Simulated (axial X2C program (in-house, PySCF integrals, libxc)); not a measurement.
# TsO⁺: relativistic diatomic calculation

System: TsO⁺, single determinant with Ω = 1. The distance is the PBE0 minimum at charge 1.
Method: expectation values, HF and Kohn-Sham, two-component X2C with atomic mean-field Coulomb and Gaunt terms, Ts dyall-cv3z, O dyall-av3z (cores contracted) (axial X2C program (in-house, PySCF integrals, libxc)).

### Input
```
{"zs": [117, 8], "q": 1, "bas": ["dyall-cv3z", "dyall-av3z"], "r0": 2.28, "levels": ["PBE0", "HF", "PBE50", "BP86", "TPSSh"], "nst": 3}
```

The line is the task of a batch: nuclear charges, charge, bases, the levels to run, a first guess of the distance and further settings. This report covers the levels named above. The log is that of the reference distance.

The run was one of a batch that the task file lists, launched with:
```bash
python <driver script> task.json out
```

### The program's output
```
two-component X2C + atomic mean field  PBE0
basis functions 236  fitting functions 1175  grid points 5081
iter        total energy     max residual
   1     -53481.939166334     1.74e+01
   2     -53484.324778192     3.40e-02
   3     -53484.159698212     1.48e-01
   4     -53484.339115277     2.95e-02
   5     -53484.348879317     1.79e-03
   6     -53484.348964296     1.14e-03
   7     -53484.348978369     4.73e-04
   8     -53484.348981601     1.53e-04
   9     -53484.348983059     1.13e-04
  10     -53484.348984457     3.90e-05
  11     -53484.348984652     1.54e-05
  12     -53484.348984672     5.30e-06
  13     -53484.348984676     1.69e-06
  14     -53484.348984676     2.01e-07
converged
one-electron -71809.77529679  Coulomb 18978.28804018  exact exchange -195.90514399  xc functional -607.44689340  nuclear repulsion 223.81828713  atomic mean-field constant -73.32797781
```

### Expectation values by level of theory

| quantity | PBE0 | HF | PBE50 | BP86 | TPSSh |
| --- | --- | --- | --- | --- | --- |
| effective field for an electron dipole moment (GV/cm) | 78.8 | 396 | 139 | 25.6 | 55.0 |
| field gradient at the first nucleus (a.u.) | 40.4 | 32.4 | 41.6 | 38.5 | 41.9 |
| field gradient at the second nucleus (a.u.) | −0.149 | 0.556 | 0.0135 | −0.256 | −0.367 |
| A∥/gI, first nucleus (MHz) | −1240 | −2560 | −2170 | −436 | −1000 |
| A∥/gI, second nucleus (MHz) | −344 | −215 | −325 | −364 | −352 |

Each column comes from one determinant with 2 or more unpaired spinors, which can mix states, in a basis with contracted cores. The levels disagree widely: the effective field runs from 25.6 to 396 GV/cm, A∥/gI at the first nucleus runs from −2560 to −436 MHz and the field gradient at the second nucleus runs from −0.367 to 0.556 a.u. They may not all have settled in the same state, and these values aren't reliable properties of the molecule.

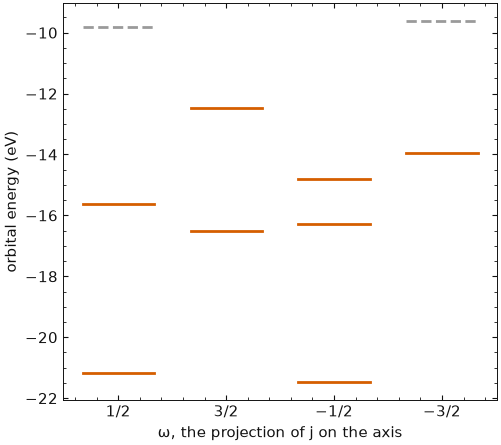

**Figure 1.** Orbital energies (PBE0) near the frontier at 2.21 Å, filled (solid) and empty (dashed). The highest filled spinor (3/2; 89 % Ts p, 7 % O p) lies at −12.48 eV, the lowest empty one (1/2; 90 % O p, 4 % Ts p) at −9.80 eV.

### Results in brief

| quantity | value |
| --- | --- |
| outcome | converged; the levels of theory disagree widely |
| hardware | 1 thread of Arm Neoverse N1, 16 GiB of memory available, shared host |
| wall time | 14 s |
| peak memory | 0.46 GiB |
